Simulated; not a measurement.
C5H13NiP (Ni(methallyl)Me(PH3))

The calculation's input:

```
crystal:
  periodic: [false, false, false]
  atoms:
    - {symbol: Ni, position_ang: [0.132900, 0.361986, -0.396434]}
    - {symbol: C, position_ang: [-1.126119, 0.633901, 1.181976]}
    - {symbol: C, position_ang: [-0.018064, -0.175071, 1.513820]}
    - {symbol: C, position_ang: [-0.201214, -1.630208, 1.841307]}
    - {symbol: C, position_ang: [1.266623, 0.342585, 1.228572]}
    - {symbol: H, position_ang: [-1.065132, 1.721487, 1.314582]}
    - {symbol: H, position_ang: [-2.133988, 0.216014, 1.277237]}
    - {symbol: H, position_ang: [-0.201597, -1.764280, 2.935699]}
    - {symbol: H, position_ang: [-1.156784, -2.017470, 1.458574]}
    - {symbol: H, position_ang: [0.615509, -2.241991, 1.431608]}
    - {symbol: H, position_ang: [1.467891, 1.413307, 1.355313]}
    - {symbol: H, position_ang: [2.141265, -0.305635, 1.327787]}
    - {symbol: C, position_ang: [1.601586, 0.210620, -1.641943]}
    - {symbol: H, position_ang: [1.625374, 1.070454, -2.338631]}
    - {symbol: H, position_ang: [1.468912, -0.694292, -2.265937]}
    - {symbol: H, position_ang: [2.597426, 0.142601, -1.177174]}
    - {symbol: P, position_ang: [-1.368226, 0.605327, -1.896311]}
    - {symbol: H, position_ang: [-2.101418, 1.823889, -1.926844]}
    - {symbol: H, position_ang: [-2.494962, -0.263162, -1.941044]}
    - {symbol: H, position_ang: [-1.049982, 0.549928, -3.282156]}
basis:
  gaussian: {orbitals: def2-TZVP, initial_orbitals: start.molden}
hamiltonian: {xc: pbe0, dispersion: d4}
scf: {omitted_lower_state_checks: [starts]}
output: {orbitals: {seedname: orbitals}}
```

Launched as:

```sh
dft run in.yaml --threads 4 --pin off --events-out ev --progress --plain --max-ram 8704MiB
```

Geometry: PBE0-D4/def2-SVP.

Level of theory: RKS PBE0-D4/def2-TZVP.

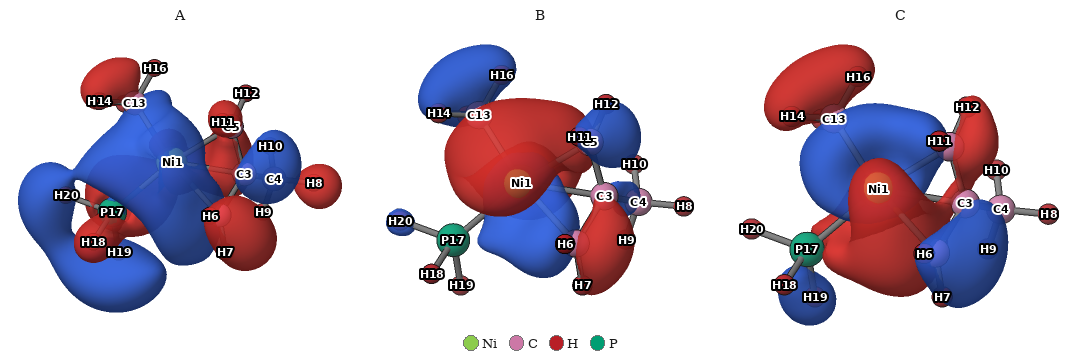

Figure 1. Three frontier orbitals at ±0.06 Å⁻³ᐟ² (red and blue are the two phases), in no order.

Order the three orbitals by energy and name them.

Answer. C is the HOMO−1 (−6.53 eV). It lies mainly on Ni1 (about 50 %), C13 (about 15 %) and C2 (about 15 %). B is the HOMO (−6.02 eV). By Hirshfeld shares it lies mainly on Ni1 (about 60 %), C13 (about 15 %) and C2 (about 5 %). A is the LUMO (−0.28 eV). By Hirshfeld shares it lies mainly on Ni1 (about 20 %), P17 (about 20 %), C2 (about 15 %), C3 (about 10 %) and H19 (about 10 %).

What is the HOMO–LUMO gap?

Answer. 5.74 eV between the orbital energies.

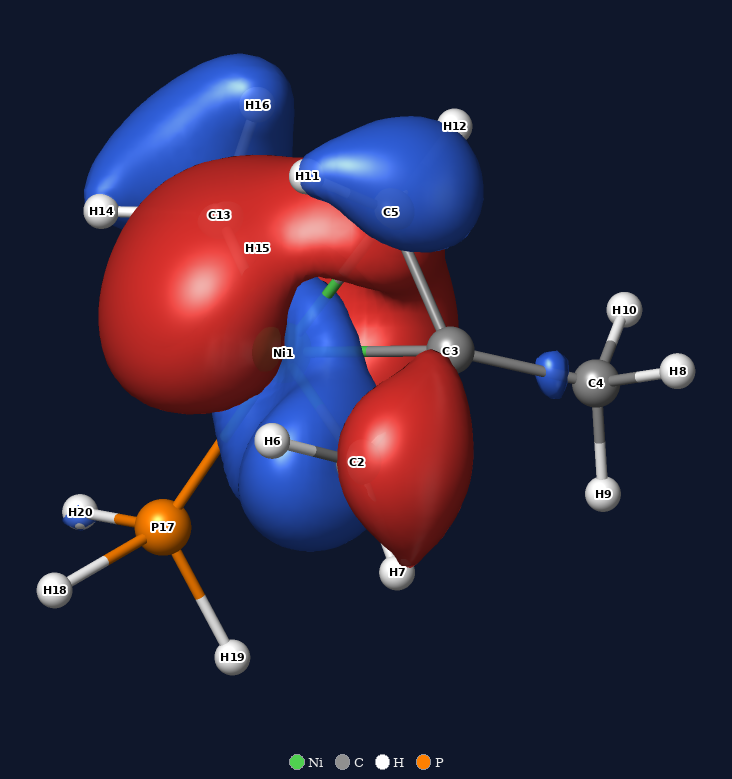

Figure 2. The HOMO at ±0.08 Å⁻³ᐟ² (red and blue are the two phases), seen at a tilt.

What is the character of this orbital?

Answer. Its weight (Hirshfeld) is mainly on Ni1 (about 60 %), C13 (about 15 %) and C2 (about 5 %). Its energy is −6.02 eV.

Timing: the PBE0-D4/def2-TZVP single point behind this (20 atoms in its input) took 18 s (wall time) on 4 threads of Arm Neoverse N1. The host was shared, and the program was a development build.
